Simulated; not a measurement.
**Stretching the Hf chain started as a zigzag**

Wanted: energy, moment and open channels of the Hf chain started as a zigzag from 12 % compression to 30 % stretch.

Main program and level: unnamed code; DFT PBE, plane waves, PAW; relaxation of a chain's period, in the first sound run; inputs show where later runs differ.

### Step 1. Set-up

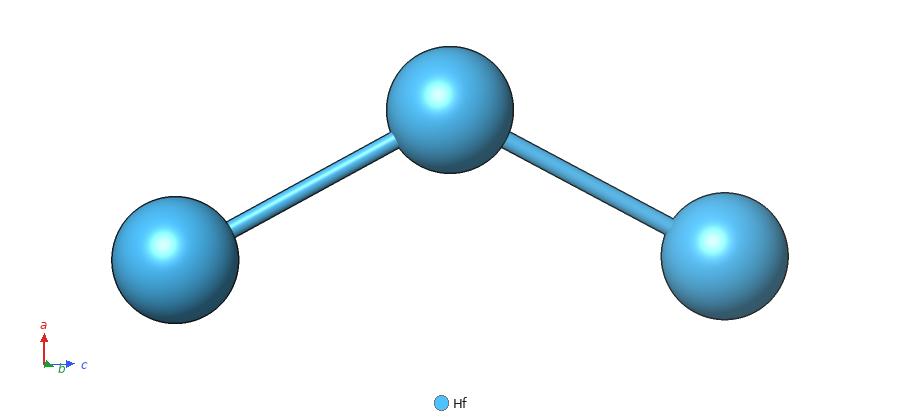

The cell as given, from the side, with the c axis across the page (hafnium blue). Some periodic images of atoms are drawn too.

The cell holds 2 atoms: 2 Hf. Cell: a = 9.000 Å, b = 7.500 Å, c = 5.872 Å, α = 90.0°, β = 90.0°, γ = 90.0°. Vacuum lies along a and b. The structure's axis is c.

### Step 2. Relaxing the period

Band widths follow the bond lengths, so the chain is relaxed first. The atoms and the third cell vector are free; the box across stays fixed as vacuum. Moments are seeded so that a magnetic state can form if it lies lower. A Fermi-Dirac smearing is set since the result may be a metal. The pressure printed is a third of the stress's trace over the whole box, vacuum included; only the stress along the axis is relaxed.

input.yaml

```yaml
crystal:
  lattice:
    - [9.0, 0.0, 0.0]
    - [0.0, 7.5, 0.0]
    - [0.0, 0.0, 5.8716014925]
  atoms:
    - { symbol: Hf, position: [0.41327817, 0.5, 0.0], spin: 1.0 }
    - { symbol: Hf, position: [0.58672183, 0.5, 0.5], spin: 1.0 }
magnetization:
  spin_polarized: true
kpoints:
  mp_grid: { grid: [1, 1, 14] }
scf:
  occupations: { method: fermi_dirac, width: 0.05 }
hamiltonian:
  xc: pbe
relax:
  cell: { fix: [a, b, alpha, beta, gamma] }
  max_steps: 60
```

Started as:

```console
$ dft run input.yaml --threads 4 --pin off --max-ram 8192MiB --backend cpu --events-out ev --progress --plain --runs-dir out
```

Numbers of over 12 decimals in the logs are rounded to 6 here.

The program printed:

```text
Engine: dft, aarch64-unknown-linux-gnu
Pseudopotentials: kind: paw
Pseudopotential: Hf, paw, valence charge 26, recommended cutoff 420 eV (normal), Hf.paw
Functional definition: PBE
  parameter kappa = 0.804
  parameter beta = 0.066725
  exchange = pbe_x(kappa = kappa, mu = beta*pi^2/3)
  correlation = pbe_c(beta = beta)
Crystal: 2 atoms, lattice volume = 396.333 Å³
Basis set: ecut = 420 eV, 7713 PW (Γ), exchange–correlation on 128×108×80 points (8 copies of the dense FFT grid, shifted against one another)
Bands: 33, of which v1, the nominal top of the filled ones, is band 26 counted from 1 (25 counted from 0)
Symmetry: 8 space group operations
Space group: Pmma (ITA 51), of the structure as read, at distance tolerance 7.3e-5 Å
Magnetic group: BNS 51.289 (UNI 387), of the structure as read, at distance tolerance 7.3e-5 Å
k-points: 8 of 14
Non-local potential: Hf, projectors of the file, l = 0: 3, l = 1: 2, l = 2: 2, l = 3: 3
PAW form: soft (Blöchl's): semilocal exchange-correlation on the pseudo side does not see the compensation charge
PAW one-centre angular grid: Hf, 590 points (default); XC on 64 Gauss nodes
Initial density: superposition of atomic densities (neutral atoms: chi_scale 0, normalization atom)
Starting moments: Σ|m| = 2 μB on 2 of 2 sites
Initial wavefunctions: pseudopotential atomic-orbital guess
Functional: x = pbe(κ = 0.804, μ = 0.219515), c = pbe(β = 0.066725)
SCF iter   1: F=—  HF=-31433.239152 eV  |F-HF|=—  |Δ(HF+E_count)|=         —  Δρ=9.51e-3 (↑9.51e-3 ↓7.43e-3)  dr2=2.46e0  dr2_m=4.17e-2  M=2.823 μB ∫|m|=2.823 μB  β_m=0.30  ethr=3.10e-3  ⟨swp⟩=6.1  Hψ=1975  notcnv=0
Mixer restart at iter 1: flushing history
preconditioner: auto → LDOS  [metal: Δε(μ)=0.020 eV  Ē_g=11.298 eV  σ=0.050 eV  W_gap=0.10  n_scr=42 (ndim 8)  ℏωp=11.2 eV  f_vac=0.655  D(μ)=10.61/eV (n_scr^D=70)]
spin=Collinear: LDOS preconditioning applied to the charge; magnetization (m = ρ↑ − ρ↓) channel mixes plain (no charge-response kernel on spin).
SCF iter   2: F=—  HF=-31432.984485 eV  |F-HF|=—  |Δ(HF+E_count)|=   2.55e-1  Δρ=6.84e-3 (↑6.84e-3 ↓5.15e-3)  dr2=1.05e0  dr2_m=3.66e-2  M=3.142 μB ∫|m|=3.142 μB  β_m=0.56  ethr=3.10e-3  ⟨swp⟩=2.1  Hψ=732  notcnv=0
SCF iter   3: F=—  HF=-31432.933213 eV  |F-HF|=—  |Δ(HF+E_count)|=   5.13e-2  Δρ=3.15e-3 (↑3.15e-3 ↓2.80e-3)  dr2=5.58e-2  dr2_m=2.01e-2  M=3.864 μB ∫|m|=3.864 μB  β_m=0.70  ethr=2.03e-3  ⟨swp⟩=2.4  Hψ=716  notcnv=0
SCF iter   4: F=—  HF=-31433.112491 eV  |F-HF|=—  |Δ(HF+E_count)|=         —  Δρ=2.93e-3 (↑2.93e-3 ↓2.36e-3)  dr2=3.02e-2  dr2_m=2.08e-2  M=4.457 μB ∫|m|=4.457 μB  β_m=0.70  ethr=1.07e-4  ⟨swp⟩=2.3  Hψ=1005  notcnv=0
SCF iter   5: F=—  HF=-31433.131878 eV  |F-HF|=—  |Δ(HF+E_count)|=   1.94e-2  Δρ=9.23e-4 (↑9.23e-4 ↓5.61e-4)  dr2=5.27e-3  dr2_m=1.18e-3  M=4.553 μB ∫|m|=4.553 μB  β_m=0.75  ethr=5.81e-5  ⟨swp⟩=3.0  Hψ=1083  notcnv=0
SCF iter   6: F=—  HF=-31433.137767 eV  |F-HF|=—  |Δ(HF+E_count)|=   5.89e-3  Δρ=4.03e-4 (↑4.03e-4 ↓3.13e-4)  dr2=2.34e-3  dr2_m=2.55e-4  M=4.619 μB ∫|m|=4.619 μB  β_m=0.75  ethr=1.01e-5  ⟨swp⟩=2.0  Hψ=1080  notcnv=0
SCF iter   7: F=—  HF=-31433.139163 eV  |F-HF|=—  |Δ(HF+E_count)|=   1.40e-3  Δρ=2.64e-4 (↑2.64e-4 ↓1.84e-4)  dr2=2.97e-4  dr2_m=1.05e-4  M=4.642 μB ∫|m|=4.642 μB  β_m=0.74  ethr=4.50e-6  ⟨swp⟩=2.0  Hψ=1008  notcnv=0
SCF iter   8: F=—  HF=-31433.139780 eV  |F-HF|=—  |Δ(HF+E_count)|=   6.17e-4  Δρ=1.31e-4 (↑1.31e-4 ↓7.68e-5)  dr2=5.75e-5  dr2_m=3.34e-5  M=4.656 μB ∫|m|=4.656 μB  β_m=0.84  ethr=5.71e-7  ⟨swp⟩=2.1  Hψ=978  notcnv=0
SCF iter   9: F=—  HF=-31433.140031 eV  |F-HF|=—  |Δ(HF+E_count)|=   2.51e-4  Δρ=5.23e-5 (↑5.23e-5 ↓4.38e-5)  dr2=1.20e-5  dr2_m=6.76e-6  M=4.664 μB ∫|m|=4.664 μB  β_m=0.92  ethr=1.11e-7  ⟨swp⟩=2.5  Hψ=981  notcnv=0
SCF iter  10: F=—  HF=-31433.140098 eV  |F-HF|=—  |Δ(HF+E_count)|=   6.65e-5  Δρ=2.10e-5 (↑2.10e-5 ↓1.21e-5)  dr2=3.36e-6  dr2_m=6.63e-7  M=4.668 μB ∫|m|=4.668 μB  β_m=0.96  ethr=2.31e-8  ⟨swp⟩=3.0  Hψ=1021  notcnv=0
SCF iter  11: F=—  HF=-31433.140103 eV  |F-HF|=—  |Δ(HF+E_count)|=   5.13e-6  Δρ=5.09e-6 (↑5.09e-6 ↓4.36e-6)  dr2=2.28e-7  dr2_m=3.80e-8  M=4.669 μB ∫|m|=4.669 μB  β_m=0.96  ethr=6.47e-9  ⟨swp⟩=2.5  Hψ=989  notcnv=0
SCF iter  12: F=—  HF=-31433.140103 eV  |F-HF|=—  |Δ(HF+E_count)|=   3.45e-7  Δρ=2.05e-6 (↑2.05e-6 ↓1.33e-6)  dr2=2.06e-8  dr2_m=7.68e-9  M=4.669 μB ∫|m|=4.669 μB  β_m=0.98  ethr=4.38e-10  ⟨swp⟩=2.1  Hψ=961  notcnv=0
SCF iter  13: F=-31433.140103 eV  HF=-31433.140103 eV  |F-HF|=3.08e-9  |Δ(HF+E_count)|=   4.60e-8  Δρ=1.19e-6 (↑1.19e-6 ↓4.65e-7)  dr2=5.29e-9  dr2_m=1.87e-9  M=4.669 μB ∫|m|=4.669 μB  ethr=3.97e-11  ⟨swp⟩=2.0  Hψ=1691  notcnv=0
SCF 1 converged in 13 iterations: F = -31433.140103 eV  dr2 = 5.29e-9
  greatest PAW one-centre occupation: 0.999 electrons in one spin orbital (limit 2), on the Hf atom at site 1 (counted from 0), in its partial waves of l = 0
relax step   1: F+E_penalty+E_count = -31433.14010336 eV  Δ(F+E_penalty+E_count) = +0.000e0 eV  max|allowed force component| = 9.359e-1 eV/Å  Δτ_max = 0.0000 Å  P = -1.329 GPa  Ω = 396.333 Å³  fix = [a, b, alpha, beta, gamma]  reactions: a -0.610, b -0.238 GPa  (13 SCF iters, dr2 threshold 1.00e-7 eV, accepted)
Crystal: 2 atoms, lattice volume = 377.071 Å³
Basis set: ecut = 420 eV, 7385 PW (Γ), exchange–correlation on 128×108×80 points (8 copies of the dense FFT grid, shifted against one another)
Initial density: handed on by an earlier stage of this run
Starting moments: Σ|m| = 2 μB on 2 of 2 sites; this step starts from the density that it was given
Initial wavefunctions: those handed on with the density
iter 1 solved again at ethr=1.61e-4 eV; its pass at ethr=3.10e-3 eV (dr2=8.40e-2 eV) is discarded
SCF iter   1: F=—  HF=-31433.582238 eV  |F-HF|=—  |Δ(HF+E_count)|=         —  Δρ=5.94e-3 (↑5.94e-3 ↓5.63e-3)  dr2=8.54e-2  dr2_m=1.02e-1  M=4.587 μB ∫|m|=4.587 μB  β_m=0.30  ethr=1.61e-4  ⟨swp⟩=2.0  Hψ=3229  notcnv=0
preconditioner: auto → LDOS  [metal: Δε(μ)=0.018 eV  Ē_g=11.560 eV  σ=0.050 eV  W_gap=0.09  n_scr=42 (ndim 8)  ℏωp=11.5 eV  f_vac=0.668  D(μ)=7.17/eV (n_scr^D=42)]
spin=Collinear: LDOS preconditioning applied to the charge; magnetization (m = ρ↑ − ρ↓) channel mixes plain (no charge-response kernel on spin).
SCF iter   2: F=—  HF=-31433.604680 eV  |F-HF|=—  |Δ(HF+E_count)|=   2.24e-2  Δρ=4.33e-3 (↑4.33e-3 ↓3.92e-3)  dr2=3.20e-2  dr2_m=5.37e-2  M=4.674 μB ∫|m|=4.674 μB  β_m=0.61  ethr=1.61e-4  ⟨swp⟩=2.1  Hψ=653  notcnv=0
[...]
relax step  12: F+E_penalty+E_count = -31436.90143436 eV  Δ(F+E_penalty+E_count) = +2.202e-1 eV  max|allowed force component| = 2.420e0 eV/Å  Δτ_max = 0.0651 Å  P = +3.393 GPa  Ω = 183.445 Å³  energy of the carried Pulay correction = +8.743e-3 eV  fix = [a, b, alpha, beta, gamma]  (14 SCF iters, dr2 threshold 2.00e-7 eV, rejected (line search))
relax step  13: F+E_penalty+E_count = -31437.18507346 eV  Δ(F+E_penalty+E_count) = -6.345e-2 eV  max|allowed force component| = 2.608e-1 eV/Å  Δτ_max = 0.0092 Å  P = +0.116 GPa  Ω = 192.936 Å³  energy of the carried Pulay correction = +8.223e-3 eV  fix = [a, b, alpha, beta, gamma]  reactions: a +0.520, b -0.159 GPa  (14 SCF iters, accepted)
relax step  14: F+E_penalty+E_count = -31437.18796786 eV  Δ(F+E_penalty+E_count) = -2.894e-3 eV  max|allowed force component| = 5.082e-2 eV/Å  Δτ_max = 0.0097 Å  P = +0.225 GPa  Ω = 193.476 Å³  energy of the carried Pulay correction = +8.194e-3 eV  fix = [a, b, alpha, beta, gamma]  reactions: a +0.897, b -0.159 GPa  (10 SCF iters, dr2 threshold 2.00e-7 eV, accepted)
relax step  15: F+E_penalty+E_count = -31437.18808187 eV  Δ(F+E_penalty+E_count) = -1.140e-4 eV  max|allowed force component| = 1.562e-2 eV/Å  Δτ_max = 0.0023 Å  P = +0.297 GPa  Ω = 193.265 Å³  energy of the carried Pulay correction = +8.206e-3 eV  fix = [a, b, alpha, beta, gamma]  reactions: a +1.016, b -0.161 GPa  (7 SCF iters, dr2 threshold 1.61e-7 eV, accepted)
relax step  16: F+E_penalty+E_count = -31437.18809303 eV  Δ(F+E_penalty+E_count) = -1.116e-5 eV  max|allowed force component| = 1.067e-3 eV/Å  Δτ_max = 0.0004 Å  P = +0.275 GPa  Ω = 193.367 Å³  energy of the carried Pulay correction = +8.200e-3 eV  fix = [a, b, alpha, beta, gamma]  reactions: a +0.990, b -0.160 GPa  (6 SCF iters, dr2 threshold 1.52e-8 eV, accepted)
Basis set: ecut = 420 eV, 3779 PW (Γ), exchange–correlation on 128×108×40 points (8 copies of the dense FFT grid, shifted against one another)
Initial wavefunctions: pseudopotential atomic-orbital guess (no wavefunctions were taken with the density)
iter 1 solved again at ethr=4.18e-8 eV; its pass at ethr=3.10e-3 eV (dr2=2.18e-5 eV) is discarded
SCF iter   1: F=—  HF=-31437.186135 eV  |F-HF|=—  |Δ(HF+E_count)|=         —  Δρ=4.17e-5 (↑4.17e-5 ↓4.16e-5)  dr2=1.98e-6  dr2_m=4.58e-12  M=-0.000 μB ∫|m|=0.000 μB  β_m=0.65  ethr=4.18e-8  ⟨swp⟩=4.1  Hψ=3476  notcnv=0
preconditioner: auto → Resta (q_TF=auto, 2.192 Å⁻¹)  ε∞=3.0  [insulator: Δε(μ)=0.233 eV  Ē_g=11.375 eV  σ=0.050 eV  W_gap=0.65  n_scr=26 (ndim 8)  ℏωp=16.0 eV  f_vac=0.617  D(μ)=2.57/eV (n_scr^D=10)  ε∞_Penn≈3.0  vacuum switching on, ρ_ref=9.4e-3 e/Å³]
spin=Collinear: Resta preconditioning applied to the charge; magnetization (m = ρ↑ − ρ↓) channel mixes plain (no charge-response kernel on spin).
SCF iter   2: F=—  HF=-31437.186128 eV  |F-HF|=—  |Δ(HF+E_count)|=   7.32e-6  Δρ=3.38e-5 (↑3.38e-5 ↓3.38e-5)  dr2=6.05e-6  dr2_m=2.04e-12  M=-0.000 μB ∫|m|=0.000 μB  β_m=0.37  ethr=3.81e-9  ⟨swp⟩=3.1  Hψ=1173  notcnv=0
SCF iter   3: F=—  HF=-31437.186123 eV  |F-HF|=—  |Δ(HF+E_count)|=   5.40e-6  Δρ=1.81e-5 (↑1.81e-5 ↓1.80e-5)  dr2=8.00e-7  dr2_m=1.91e-12  M=-0.000 μB ∫|m|=0.000 μB  β_m=0.56  ethr=3.81e-9  ⟨swp⟩=2.4  Hψ=954  notcnv=0
SCF iter   4: F=—  HF=-31437.186123 eV  |F-HF|=—  |Δ(HF+E_count)|=   8.83e-7  Δρ=2.56e-6 (↑2.56e-6 ↓2.55e-6)  dr2=1.52e-8  dr2_m=9.76e-13  M=-0.000 μB ∫|m|=0.000 μB  β_m=0.59  ethr=1.54e-9  ⟨swp⟩=2.0  Hψ=910  notcnv=0
SCF iter   5: F=—  HF=-31437.186123 eV  |F-HF|=—  |Δ(HF+E_count)|=   3.14e-8  Δρ=9.01e-7 (↑9.01e-7 ↓8.98e-7)  dr2=3.16e-9  dr2_m=7.36e-13  M=-0.000 μB ∫|m|=0.000 μB  β_m=0.79  ethr=2.92e-11  ⟨swp⟩=2.0  Hψ=948  notcnv=0
SCF iter   6: F=—  HF=-31437.186123 eV  |F-HF|=—  |Δ(HF+E_count)|=   1.11e-8  Δρ=1.93e-7 (↑1.93e-7 ↓1.91e-7)  dr2=2.20e-10  dr2_m=3.67e-13  M=-0.000 μB ∫|m|=0.000 μB  β_m=0.88  ethr=6.08e-12  ⟨swp⟩=2.0  Hψ=951  notcnv=0
SCF iter   7: F=—  HF=-31437.186123 eV  |F-HF|=—  |Δ(HF+E_count)|=  5.53e-10  Δρ=3.30e-8 (↑3.19e-8 ↓3.30e-8)  dr2=1.91e-11  dr2_m=2.03e-13  M=-0.000 μB ∫|m|=0.000 μB  β_m=0.94  ethr=1.00e-12  ⟨swp⟩=2.2  Hψ=608  notcnv=0
SCF iter   8: F=-31437.186123 eV  HF=-31437.186123 eV  |F-HF|=3.64e-12  |Δ(HF+E_count)|=  7.28e-12  Δρ=1.14e-8 (↑1.14e-8 ↓9.32e-9)  dr2=6.83e-13  dr2_m=9.91e-14  M=-0.000 μB ∫|m|=0.000 μB  ethr=1.00e-12  ⟨swp⟩=4.8  Hψ=2437  notcnv=0
the starting moments were not kept: the SCF closed with an absolute magnetisation of 5.2e-6 μB, where they sum to 2 μB in size (2 sites). That is at most 0.1 of that sum. Measured as dr2_m measures the in/out step, that magnetisation stands 1.2e-12 eV from none, at or under the dr2_threshold of 2.0e-11 eV: it is no larger than a step whose dr2_m would equal this threshold.
SCF 17 converged in 8 iterations: F = -31437.186123 eV  dr2 = 6.83e-13
relax step  17: F+E_penalty+E_count = -31437.18612349 eV  Δ(F+E_penalty+E_count) = +1.970e-3 eV  max|allowed force component| = 4.313e-3 eV/Å  Δτ_max = 0.0000 Å  P = +0.274 GPa  Ω = 193.367 Å³  fix = [a, b, alpha, beta, gamma]  reactions: a +0.994, b -0.165 GPa  stress off target by 7.39e-3 GPa on what of the cell is left free  SCF on the basis re-selected at this cell (its energy is not comparable with the rows above)  (8 SCF iters)
basis re-selected at this cell: Δ(F+E_penalty+E_count) = +1.970e-3 eV, ΔP = -0.001 GPa vs the last step (what re-selecting the basis moved, of the pressure what is left beyond the Pulay correction that the steps carried, after the strain that the cell walked since its last selection, with what the two solves' SCF thresholds leave and, on support functions, any second-order correction that the steps lacked; it is no measure of the basis error at this ecutwfc). The dense FFT grid was sized anew with the basis: this SCF ran on 64×54×20 points, the steps before it on 64×54×40, so part of this shift can come from that change (see relax.cell in the input reference). [rest of the remark cut]
SCF converged after 8 iterations
Magnetization: -0.0000 μB (26.0000 up, 26.0000 down)
Absolute magnetization: 0.0000 μB (∫|ρ↑−ρ↓|, with the PAW one-centre terms)
Spin contamination: 0.0000 ħ² per cell (⟨S²⟩ above its minimum at these occupations)
Per-site moments (μB) at R_I (Å): [(-5.519402390197276e-7, 1.112937), (-5.519402391317696e-7, 1.112937)]
Free energy (F): -31437.186123 eV
Harris-Foulkes:  -31437.186123 eV  (|F-HF|=3.64e-12)
Internal energy: -31437.163957 eV  (E = F + TS)
E sigma→0 (E₀):  -31437.175040 eV
Entropy (-TS):   -0.022167 eV (-11.083 meV/atom)
Fermi energy:    2.008774 eV
--- Per-component energies (eV) ---
  E_band       = -849.977208
  E_kinetic    = 854.247308
  E_local      = -25195.995995  (includes V_loc(G=0)·N_el)
  E_nonlocal   = -2488.310643
  E_hartree    = 11834.611619
  E_xc         = -598.570220
  E_vxc        = -529.909665  (∫ρ·V_xc dr)
  E_paw        = -13856.626951  (= ΣΔE_a)
  E_vpaw       = 2840.768658  (= ΣTr[D̂ρ^β])
  E_aug_tail   = -0.000003  (compensation charges beyond the density's cutoff)
  E_ewald      = -1986.519073
  E_smearing   = -0.022167  (= −TS)
  E_closure    = -0.000000  (closes the sum)
  Σ components = -31437.186123   (vs F -31437.186123, Δ=0.00e0)
--- Forces (eV/Å), atoms counted from 1 ---
  atom   1  Hf    -0.00431298     0.00000000     0.00000000
  atom   2  Hf     0.00431298     0.00000000     0.00000000
  max |Σ_I F_I| component: 8.67e-19 eV/Å
--- Stress (GPa, compression-positive) ---
        0.993748       0.000000       0.000000
        0.000000      -0.164837       0.000000
        0.000000       0.000000      -0.007387
  P = ⅓ Tr σ = 0.2738 GPa (2.738 kbar)
--- Relaxed structure (16 steps of the walk, 15 accepted, 1 SCFs on fresh bases) ---
  F+E_penalty+E_count = -31437.18612349 eV   max|allowed force component| = 4.313e-3 eV/Å   (the final SCF, on the basis selected at the relaxed cell)
  cell:  # Å, volume = 193.3666 Å³
    - [9.0, 0.0, 0.0]
    - [0.0, 7.5, 0.0]
    - [0.0, 0.0, 2.864690]
  atoms:
    - { symbol: Hf, position: [0.372976, 0.5, 0.0] }
    - { symbol: Hf, position: [0.627024, 0.5, 0.5] }
```

Wall time 1.8 min (4 threads of Arm Neoverse V1, shared host); peak memory 0.78 GiB; 6.9 min of CPU time.

Relaxation path:

```csv
step,energy less that of the first step (eV),largest force component (eV/Å),pressure (GPa),volume (Å³)
1,0.0000,0.9359,-1.33,396.33
2,-0.5057,0.3758,-0.98,377.07
3,-0.7591,0.3684,-1.01,357.25
4,-1.0586,0.0444,-0.80,337.95
5,-1.3412,0.1250,-0.75,318.44
6,-1.6119,0.1411,-0.68,299.27
7,-1.8867,0.2614,-0.66,279.97
8,-2.3397,0.2796,-1.25,260.89
9,-2.9941,0.2411,-1.77,241.56
10,-3.6016,0.5291,-0.84,222.24
11,-3.9815,0.3821,-0.58,202.43
12,-3.7613,2.4195,3.39,183.45
13,-4.0450,0.2608,0.12,192.94
14,-4.0479,0.0508,0.22,193.48
15,-4.0480,0.0156,0.30,193.27
16,-4.0480,0.0011,0.28,193.37
17*,-4.0460,0.0043,0.27,193.37
```

Relaxation steps marked * repeat the geometry before them on a plane-wave basis chosen anew for their cell, so energy and pressure can jump there. Relaxation step 12 was tried and not accepted.

The run keeps the 8 symmetry operations that it works with, so distortions that break them were not tested.

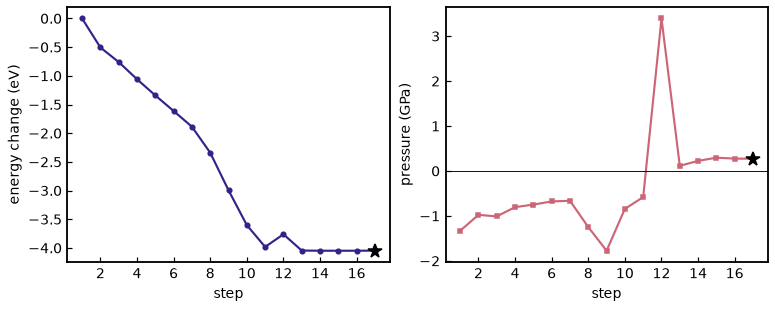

Energy and pressure along the relaxation. Stars mark steps on a basis chosen anew.

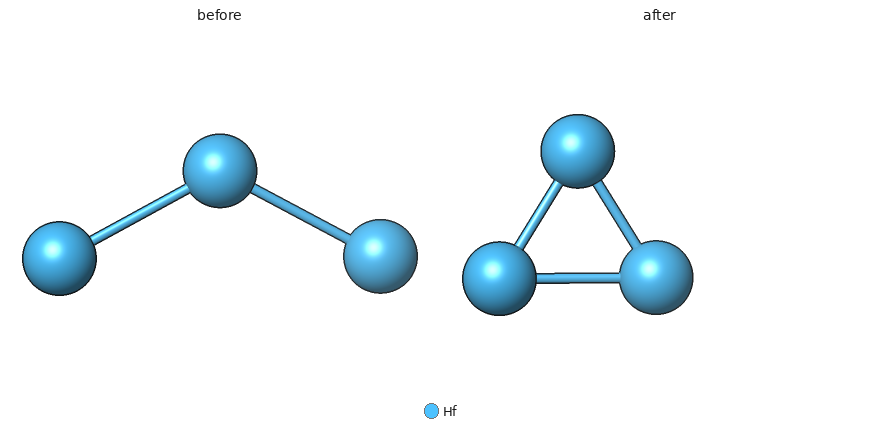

The structure before and after the relaxation, drawn at the same scale.

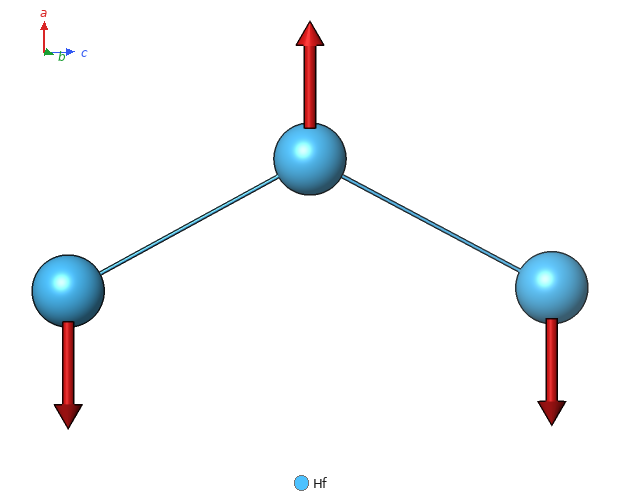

Displacements in the relaxation, exaggerated, measured against the changing cell; the longest in the cell stands for 0.36 Å. Some periodic images of atoms are drawn too.

```csv
cell as run,before,after,change
c (Å),5.872,2.865,-51.2 %
```

The atoms that moved most (Å, along periodic axes as changes of fractional coordinates times the final cell, across vacuum about the mean position):

```csv
atom,dx,dy,dz,length
Hf1,-0.363,0.000,0.000,0.363
Hf2,0.363,0.000,0.000,0.363
```

The relaxed structure:

```cif
data_structure
_symmetry_space_group_name_H-M 'P 1'
_symmetry_Int_Tables_number 1
_cell_length_a 9.0000
_cell_length_b 7.5000
_cell_length_c 2.8647
_cell_angle_alpha 90.000
_cell_angle_beta 90.000
_cell_angle_gamma 90.000
_cell_volume 193.37
loop_
_atom_site_label
_atom_site_type_symbol
_atom_site_fract_x
_atom_site_fract_y
_atom_site_fract_z
_atom_site_occupancy
Hf1 Hf 0.37298 0.50000 0.00000 1
Hf2 Hf 0.62702 0.50000 0.50000 1
```

Numbers from this step:

```yaml
energy_at_zero_smearing: -31437.1750 eV
cell_length_along_the_wire: 2.865 Å
```

The cell's length comes to 2.865 Å with no moment. That is -51 % against the start, more than a small adjustment.

The cell shrank by 51.2 % in its periodic edges. First to last step the energy falls by 4.046 eV, across changes of basis; the largest move, 0.36 Å, is that of Hf1 and 1 other atom alike.

(Continued in part 2 of 4.)

[Logs are printed without paths, hosts, clocks, repeated set-up lines and the standing remarks that a program may print on its own settings, such as how far it seeks lower states.]

[Hosts, paths, dates, database ids (printed as entryN), source tags and the programs' standing remarks are cut or masked in the printed files.]
